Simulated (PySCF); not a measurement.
**C7H11N (SMILES [H]/N=C1\CC[C@H](C=C)C1): density, localisation and related maps**

Input

```
{"job": {"kind": "nmr", "xc": "PBE0", "basis": "pcSseg-1"}, "charge": 0, "multiplicity": 1}
C      2.766871    -0.476124     0.569298
C      1.872020    -0.679506    -0.378939
C      0.384154    -0.629328    -0.223209
C     -0.143619    -0.075814     1.104586
C     -1.602069     0.260679     0.800282
C     -1.613283     0.638295    -0.665035
N     -2.536176     1.148620    -1.345006
C     -0.282107     0.285259    -1.263115
H      3.823374    -0.532900     0.368048
H      2.492894    -0.251439     1.585847
H      2.199307    -0.913706    -1.384796
H     -0.005772    -1.646747    -0.361389
H     -0.039112    -0.786255     1.923527
H      0.398612     0.836229     1.360144
H     -2.000987     1.059634     1.426959
H     -2.240789    -0.617397     0.933886
H     -3.391014     1.353498    -0.831072
H     -0.391259    -0.167227    -2.246754
H      0.299151     1.203477    -1.380725
```

Launched as:

```sh
OMP_NUM_THREADS=1 python probes_run.py task.json out
```

Geometry: GFN2-xTB.

Method: PySCF 2.14.0, PBE0/pcSseg-1, SCF density, gas phase, non-relativistic.

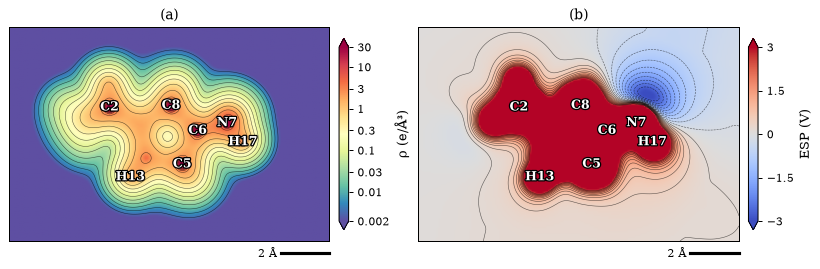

Figure 1. (a) electron density; (b) electrostatic potential on the plane of atoms C5, C6 and N7.

What do the fields say about this system?

The section cuts through C, N and H sites.
C–N (1.25 Å): ρ at the midpoint is about 2.9 e/Å³.
N–H (1.02 Å): ρ is about 2.8 e/Å³ halfway.
C–C (1.51 Å): ρ at the midpoint is about 1.7 e/Å³.
In this plane, outside the dense part of the molecule, the potential is most negative (−3.1 V) near N7.

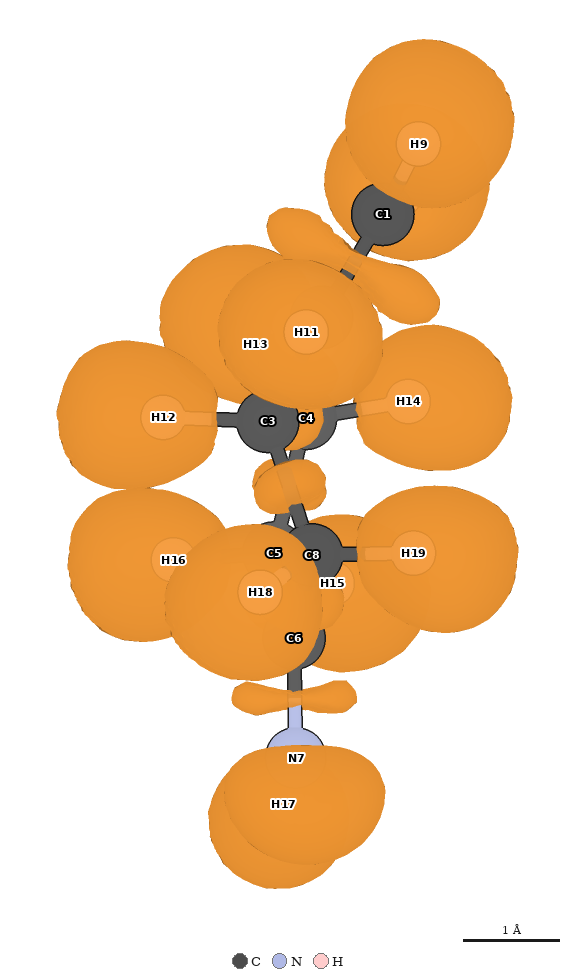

Figure 2. Isosurface of the ELF at 0.85 (orange), seen at an oblique angle. Core shells and regions of very low density are left out.

Describe the localisation domains.

At this value the surface marks out seven regions between bonded C–C atoms (shared pairs), one region between bonded C–N atoms (shared pairs), eleven regions around hydrogen nuclei and one lobe on N, pointing away from the bonds (lone pairs).


C–N (1.25 Å): the ELF peaks at about 0.90 between the atoms; a short, multiple covalent bond. C–C (1.32 Å): the ELF peaks at about 0.90 between the atoms (a short, multiple covalent bond).

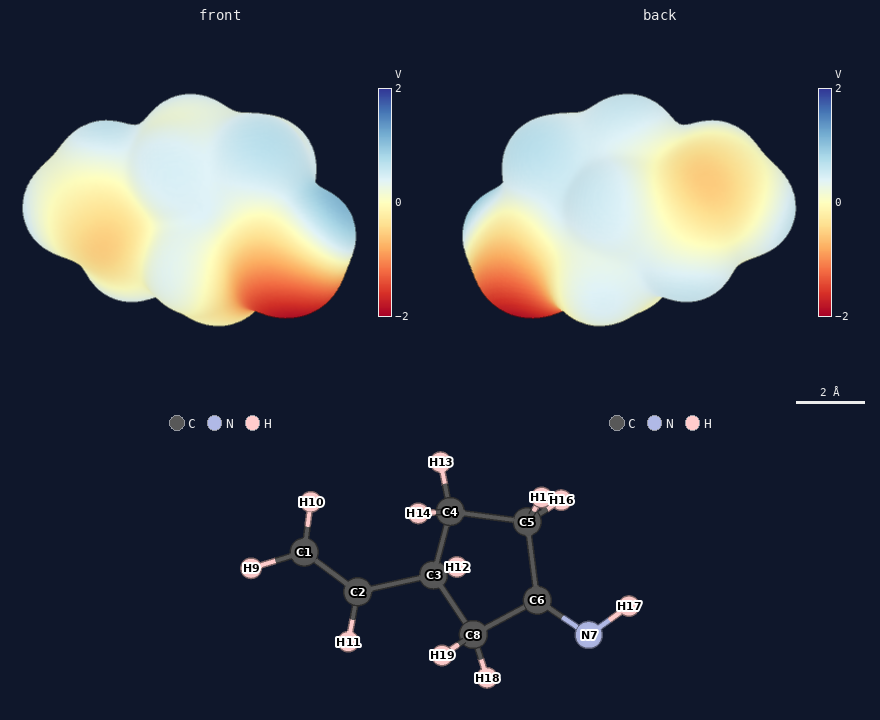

Figure 3. The molecular electrostatic potential painted on the density surface at 0.001 e/bohr³, seen from the front and from behind; the colour scale runs from red (negative) to blue (positive). The bare structure is drawn below in the same view.

Where is the surface potential most negative and most positive?

The most negative region (about −1.8 V, or −42 kcal/mol for a unit charge) lies over N7, the most positive (about +1.0 V, or +23 kcal/mol for a unit charge) over H17. N7 is a likely acceptor of a hydrogen bond.

What dipole moment does the calculation give?

Its dipole moment is 2.14 D.

Timing: the PBE0/pcSseg-1 NMR shielding run behind this (19 atoms in its input) needed 71 s of wall time on one thread of Arm Neoverse N1, with a peak memory of 1 GiB. The host was shared, so the time is rough.
